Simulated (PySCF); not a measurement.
## Geometry relaxation of C2H2Cl2 (charge +1) (part 1 of 2)

C2H2Cl2 (cis-1,2-Dichloroethene), charge +1, multiplicity 2, computed with HF/3-21G, UHF (PySCF 2.14.0).

The atoms were displaced at random from an optimised geometry. The geometry is that of the parent species in another charge or spin state. Figures and captions count atoms from 1; the log counts them from 0 in places.

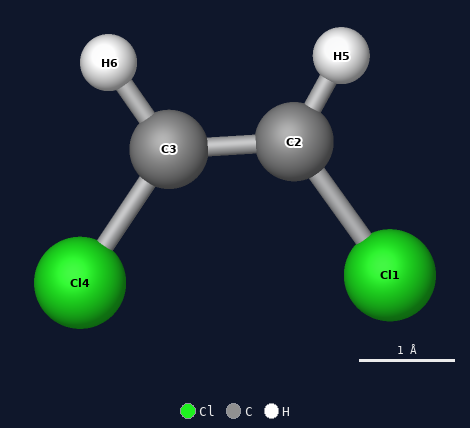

The starting structure (ball-and-stick view, seen on its broad side; atoms are numbered from 1 in the order of the input).

### The input (run.py)
```python
import numpy
from pyscf import gto, symm
from pyscf.hessian import thermo
from pyscf.geomopt.geometric_solver import kernel as optimise

system = gto.M(
    atom='''
Cl     0.714624    -1.879593    -0.470020
C      0.678516    -0.193093    -0.032812
C     -0.452522     0.470473     0.112083
Cl    -2.019546    -0.131106    -0.128208
H      1.600840     0.258901     0.100068
H     -0.460905     1.561641     0.351510
''',
    spin=1,
    max_memory=1860,
    basis='3-21g',
    charge=1,
    verbose=3,
)

mf = system.UHF()
mf.conv_tol = 1e-10
mf = mf.newton()
converged, mol_eq = optimise(mf, maxsteps=80)
print('converged:', converged)
print(mol_eq.tostring())

mf.reset(mol_eq)
system = mol_eq
mf.kernel()
e_tot = mf.e_tot
print('E = %.10f Eh' % e_tot)
hess = mf.Hessian().kernel()
modes = thermo.harmonic_analysis(system, hess)
print('frequencies (1/cm)', numpy.round(modes['freq_wavenumber'], 1))
symm.geom.TOLERANCE = 1e-3  # for the symmetry number
th = thermo.thermo(mf, modes['freq_au'], 298.15, 101325)
thermo.dump_thermo(system, th)
```

Machine: 1 thread of Arm Neoverse V1, 24 GiB of memory available, shared host.

Launched with:
```bash
OMP_NUM_THREADS=1 python run.py
```

### Log
```
#|     Arguments passed to driver run_optimizer():      |#
customengine              <pyscf.geomopt.geometric_solver.PySCFEngine object>
maxiter                   80
----------------------------------------------------------
Custom engine selected.
Bonds will be generated from interatomic distances less than 1.20 times sum of covalent radii
18 internal coordinates being used (instead of 18 Cartesians)
Internal coordinate system (atoms numbered from 1):
Distance 1-2
Distance 2-3
Distance 2-5
Distance 3-4
Distance 3-6
Angle 1-2-5
Angle 3-2-5
Angle 2-3-6
Angle 4-3-6
Out-of-Plane 2-1-3-5
Out-of-Plane 3-2-4-6
Dihedral 1-2-3-4
Dihedral 1-2-3-6
Dihedral 5-2-3-4
Dihedral 5-2-3-6
Translation-X 1-6
Translation-Y 1-6
Translation-Z 1-6
Rotation-A 1-6
Rotation-B 1-6
Rotation-C 1-6
<class 'geometric.internal.Distance'> : 5
<class 'geometric.internal.Angle'> : 4
<class 'geometric.internal.OutOfPlane'> : 2
<class 'geometric.internal.Dihedral'> : 4
<class 'geometric.internal.TranslationX'> : 1
<class 'geometric.internal.TranslationY'> : 1
<class 'geometric.internal.TranslationZ'> : 1
<class 'geometric.internal.RotationA'> : 1
<class 'geometric.internal.RotationB'> : 1
<class 'geometric.internal.RotationC'> : 1
> ===== Optimization Info: ====
> Job type: Energy minimization
> Maximum number of optimization cycles: 80
> Initial / maximum trust radius (Angstrom): 0.100 / 0.300
> Convergence Criteria:
> Will converge when all 5 criteria are reached:
>  |Delta-E| < 1.00e-06
>  RMS-Grad  < 3.00e-04
>  Max-Grad  < 4.50e-04
>  RMS-Disp  < 1.20e-03
>  Max-Disp  < 1.80e-03
> === End Optimization Info ===

Geometry optimization cycle 1
Cartesian coordinates (Angstrom)
 Atom        New coordinates             dX        dY        dZ
  Cl   0.714624  -1.879593  -0.470020   -0.000000  0.000000  0.000000
   C   0.678516  -0.193093  -0.032812    0.000000  0.000000  0.000000
   C  -0.452522   0.470473   0.112083    0.000000  0.000000  0.000000
  Cl  -2.019546  -0.131106  -0.128208    0.000000  0.000000  0.000000
   H   1.600840   0.258901   0.100068    0.000000  0.000000  0.000000
   H  -0.460905   1.561641   0.351510    0.000000  0.000000  0.000000

WARN: Mole.unit (angstrom) is changed to Bohr

WARN: HOMO -0.230916306896618 >= LUMO -0.230916306896618

converged SCF energy = -990.66193804679  <S^2> = 0.75572598  2S+1 = 2.0057178
--------------- SecondOrderUHF_Scanner gradients ---------------
         x                y                z
0 Cl    -0.0027903790    -0.0078169630    -0.0023814021
1 C    -0.0285431301     0.0614255938     0.0136055063
2 C     0.0560062383    -0.0791623692    -0.0109335711
3 Cl     0.0085546545     0.0091111515     0.0007344818
4 H    -0.0270509543    -0.0129020534    -0.0043244337
5 H    -0.0061764294     0.0293446403     0.0032994187
----------------------------------------------
cycle 1: E = -990.661938047  dE = -990.662  norm(grad) = 0.127884
Step    0 : Gradient = 5.221e-02/9.759e-02 (rms/max) Energy = -990.6619380468
Hessian Eigenvalues: 2.30000e-02 2.73879e-02 2.78836e-02 ... 3.64199e-01 4.19274e-01 6.21047e-01

Geometry optimization cycle 2
Cartesian coordinates (Angstrom)
 Atom        New coordinates             dX        dY        dZ
  Cl   0.770442  -1.898808  -0.467007    0.055818 -0.019215  0.003013
   C   0.646397  -0.223751  -0.057335   -0.032119 -0.030658 -0.024523
   C  -0.485005   0.552770   0.089156   -0.032483  0.082297 -0.022927
  Cl  -2.031301  -0.152416  -0.117068   -0.011755 -0.021310  0.011140
   H   1.606166   0.228007   0.110022    0.005326 -0.030894  0.009954
   H  -0.445691   1.581421   0.374853    0.015214  0.019780  0.023343
converged SCF energy = -990.667237700887  <S^2> = 0.75503693  2S+1 = 2.0050306
--------------- SecondOrderUHF_Scanner gradients ---------------
         x                y                z
0 Cl     0.0098640751    -0.0066823225    -0.0007525691
1 C    -0.0236959132    -0.0067898888    -0.0029360543
2 C     0.0074278322     0.0203619441     0.0011482730
3 Cl     0.0078302574    -0.0030729995     0.0008022820
4 H     0.0012770718    -0.0014766798     0.0005185110
5 H    -0.0027033233    -0.0023400534     0.0012195574
----------------------------------------------
cycle 2: E = -990.667237701  dE = -0.00529965  norm(grad) = 0.0363262
Step    1 : Displace = 5.383e-02/9.140e-02 (rms/max) Trust = 1.000e-01 (=) Grad = 1.483e-02/2.482e-02 (rms/max) E (change) = -990.6672377009 (-5.300e-03) Quality = 0.619
Hessian Eigenvalues: 2.30002e-02 2.74006e-02 2.84132e-02 ... 3.60530e-01 4.41168e-01 6.07887e-01

Geometry optimization cycle 3
Cartesian coordinates (Angstrom)
 Atom        New coordinates             dX        dY        dZ
  Cl   0.665270  -1.847659  -0.458026   -0.105171  0.051149  0.008981
   C   0.731051  -0.187339  -0.040776    0.084654  0.036412  0.016559
   C  -0.498218   0.491643   0.083174   -0.013214 -0.061126 -0.005982
  Cl  -2.087809  -0.148370  -0.123354   -0.056507  0.004046 -0.006286
   H   1.706360   0.275601   0.119608    0.100194  0.047595  0.009586
   H  -0.455647   1.503346   0.351996   -0.009956 -0.078075 -0.022858
converged SCF energy = -990.665009957978  <S^2> = 0.75490452  2S+1 = 2.0048985
--------------- SecondOrderUHF_Scanner gradients ---------------
         x                y                z
0 Cl    -0.0107221804     0.0078926968     0.0017967151
1 C     0.0262460940     0.0012149368     0.0010049666
2 C    -0.0245365417     0.0057113637    -0.0012577923
3 Cl    -0.0091597816     0.0024999654     0.0009491224
4 H     0.0152001086     0.0031832109     0.0018886601
5 H     0.0029723012    -0.0205021737    -0.0043816719
----------------------------------------------
cycle 3: E = -990.665009958  dE = 0.00222774  norm(grad) = 0.0478774
Step    2 : Displace = 9.021e-02/1.179e-01 (rms/max) Trust = 1.000e-01 (=) Grad = 1.955e-02/2.629e-02 (rms/max) E (change) = -990.6650099580 (+2.228e-03) Quality = -0.456
Hessian Eigenvalues: 2.29996e-02 2.73797e-02 2.80919e-02 ... 4.13858e-01 5.43169e-01 6.63289e-01

Geometry optimization cycle 4
Cartesian coordinates (Angstrom)
 Atom        New coordinates             dX        dY        dZ
  Cl   0.720922  -1.874423  -0.463400    0.055652 -0.026764 -0.005373
   C   0.694103  -0.207480  -0.046050   -0.036947 -0.020141 -0.005274
   C  -0.492687   0.509334   0.089948    0.005531  0.017690  0.006774
  Cl  -2.071031  -0.141956  -0.121781    0.016778  0.006414  0.001573
   H   1.651904   0.263033   0.113555   -0.054456 -0.012569 -0.006053
   H  -0.442204   1.538715   0.360349    0.013443  0.035369  0.008353
converged SCF energy = -990.669248542354  <S^2> = 0.75485035  2S+1 = 2.0048445
--------------- SecondOrderUHF_Scanner gradients ---------------
         x                y                z
0 Cl    -0.0013003880    -0.0001139540     0.0000879095
1 C     0.0071795240     0.0001172985     0.0001331976
2 C    -0.0088203842     0.0036977717    -0.0008276420
3 Cl    -0.0040969989     0.0007319164     0.0005103214
4 H     0.0057114331     0.0009354306     0.0007831679
5 H     0.0013268141    -0.0053684632    -0.0006869545
----------------------------------------------
cycle 4: E = -990.669248542  dE = -0.00423858  norm(grad) = 0.0151059
Step    3 : Displace = 4.285e-02/6.217e-02 (rms/max) Trust = 4.511e-02 (-) Grad = 6.167e-03/9.600e-03 (rms/max) E (change) = -990.6692485424 (-4.239e-03) Quality = 0.972
Hessian Eigenvalues: 2.29996e-02 2.73833e-02 2.81484e-02 ... 4.11560e-01 5.27568e-01 7.11173e-01

Geometry optimization cycle 5
Cartesian coordinates (Angstrom)
 Atom        New coordinates             dX        dY        dZ
  Cl   0.654345  -1.863556  -0.464831   -0.066577  0.010867 -0.001432
   C   0.685955  -0.200191  -0.039547   -0.008149  0.007289  0.006503
   C  -0.472875   0.535199   0.107146    0.019812  0.025865  0.017197
  Cl  -1.996109  -0.211559  -0.141234    0.074923 -0.069603 -0.019453
   H   1.645936   0.249916   0.105044   -0.005968 -0.013116 -0.008511
   H  -0.456245   1.577414   0.366044   -0.014041  0.038698  0.005695
converged SCF energy = -990.668372883776  <S^2> = 0.75479969  2S+1 = 2.0047939
--------------- SecondOrderUHF_Scanner gradients ---------------
         x                y                z
0 Cl    -0.0059837047     0.0020339458     0.0001813298
1 C    -0.0035326241    -0.0007620038    -0.0002072896
2 C     0.0020504630     0.0021595739     0.0015227841
3 Cl     0.0086183716    -0.0059723232    -0.0014747175
4 H    -0.0013284973     0.0002514886    -0.0001720230
5 H     0.0001759914     0.0022893187     0.0001499162
----------------------------------------------
cycle 5: E = -990.668372884  dE = 0.000875659  norm(grad) = 0.0135476
Step    4 : Displace = 5.615e-02/1.038e-01 (rms/max) Trust = 6.379e-02 (+) Grad = 5.531e-03/1.059e-02 (rms/max) E (change) = -990.6683728838 (+8.757e-04) Quality = -1.320
Rejecting step - quality is lower than -1.0
Hessian Eigenvalues: 2.29996e-02 2.73833e-02 2.81484e-02 ... 4.11560e-01 5.27568e-01 7.11173e-01

Geometry optimization cycle 6
Cartesian coordinates (Angstrom)
 Atom        New coordinates             dX        dY        dZ
  Cl   0.694506  -1.870908  -0.463933    0.040161 -0.007352  0.000898
   C   0.686508  -0.205063  -0.044939    0.000554 -0.004872 -0.005392
   C  -0.482385   0.523351   0.095235   -0.009510 -0.011847 -0.011911
  Cl  -2.034609  -0.174733  -0.129334   -0.038500  0.036825  0.011900
   H   1.643272   0.255510   0.110837   -0.002664  0.005594  0.005793
   H  -0.446285   1.559067   0.364755    0.009960 -0.018347 -0.001289
converged SCF energy = -990.669462919422  <S^2> = 0.75482682  2S+1 = 2.004821
--------------- SecondOrderUHF_Scanner gradients ---------------
         x                y                z
0 Cl    -0.0023846471     0.0004512499     0.0001503298
1 C     0.0000564480     0.0001507619    -0.0000460098
2 C    -0.0016585402     0.0024311035    -0.0005916441
3 Cl     0.0019631558    -0.0024205421    -0.0001812599
4 H     0.0012138985     0.0001765794     0.0003317337
5 H     0.0008096850    -0.0007891527     0.0003368503
----------------------------------------------
cycle 6: E = -990.669462919  dE = -0.00109004  norm(grad) = 0.00526349
Step    5 : Displace = 2.631e-02/4.946e-02 (rms/max) Trust = 2.807e-02 (x) Grad = 2.149e-03/3.122e-03 (rms/max) E (change) = -990.6694629194 (-2.144e-04) Quality = 0.400
Hessian Eigenvalues: 2.29995e-02 2.73751e-02 2.80907e-02 ... 4.44543e-01 6.40687e-01 7.78090e-01

Geometry optimization cycle 7
Cartesian coordinates (Angstrom)
 Atom        New coordinates             dX        dY        dZ
  Cl   0.740080  -1.880851  -0.465128    0.045574 -0.009943 -0.001195
   C   0.677519  -0.216863  -0.046814   -0.008990 -0.011800 -0.001875
   C  -0.485287   0.513129   0.095383   -0.002902 -0.010222  0.000148
  Cl  -2.056588  -0.139174  -0.122297   -0.021979  0.035560  0.007037
   H   1.622227   0.259088   0.109408   -0.021045  0.003578 -0.001429
   H  -0.436943   1.551895   0.362070    0.009342 -0.007172 -0.002685
converged SCF energy = -990.669567411264  <S^2> = 0.75487024  2S+1 = 2.0048643
--------------- SecondOrderUHF_Scanner gradients ---------------
         x                y                z
0 Cl     0.0018480327    -0.0007073419    -0.0000745581
1 C    -0.0026299257     0.0012416924     0.0002129280
2 C     0.0025403321    -0.0015370472    -0.0007637562
3 Cl     0.0002201794     0.0006697612     0.0003260885
4 H    -0.0019691765    -0.0008247583    -0.0001934027
5 H    -0.0000094420     0.0011576937     0.0004927003
----------------------------------------------
cycle 7: E = -990.669567411  dE = -0.000104492  norm(grad) = 0.00534843
Step    6 : Displace = 2.862e-02/4.684e-02 (rms/max) Trust = 2.807e-02 (=) Grad = 2.183e-03/3.066e-03 (rms/max) E (change) = -990.6695674113 (-1.045e-04) Quality = 0.335
Hessian Eigenvalues: 2.29996e-02 2.73886e-02 2.82477e-02 ... 4.96698e-01 6.27760e-01 8.78933e-01

Geometry optimization cycle 8
Cartesian coordinates (Angstrom)
 Atom        New coordinates             dX        dY        dZ
  Cl   0.723386  -1.877105  -0.465576   -0.016694  0.003746 -0.000448
   C   0.683859  -0.213440  -0.043180    0.006340  0.003423  0.003634
   C  -0.485195   0.513585   0.100269    0.000093  0.000456  0.004886
  Cl  -2.052734  -0.148276  -0.126618    0.003854 -0.009103 -0.004321
   H   1.634060   0.259955   0.107487    0.011833  0.000867 -0.001920
   H  -0.442369   1.552505   0.360238   -0.005426  0.000610 -0.001832
converged SCF energy = -990.669636269411  <S^2> = 0.75484713  2S+1 = 2.0048413
--------------- SecondOrderUHF_Scanner gradients ---------------
         x                y                z
0 Cl     0.0000623179    -0.0000928635    -0.0001371108
1 C     0.0003407725    -0.0001346453     0.0001477413
2 C    -0.0006416556    -0.0000064032     0.0006193152
3 Cl    -0.0001252686     0.0001449973    -0.0001720527
4 H     0.0003103572     0.0000752026    -0.0001428333
5 H     0.0000534764     0.0000137121    -0.0003150597
```

The PySCF run behind this (6 atoms in its input) took 16 s of wall time on one thread of Arm Neoverse V1. The machine was shared with other jobs.
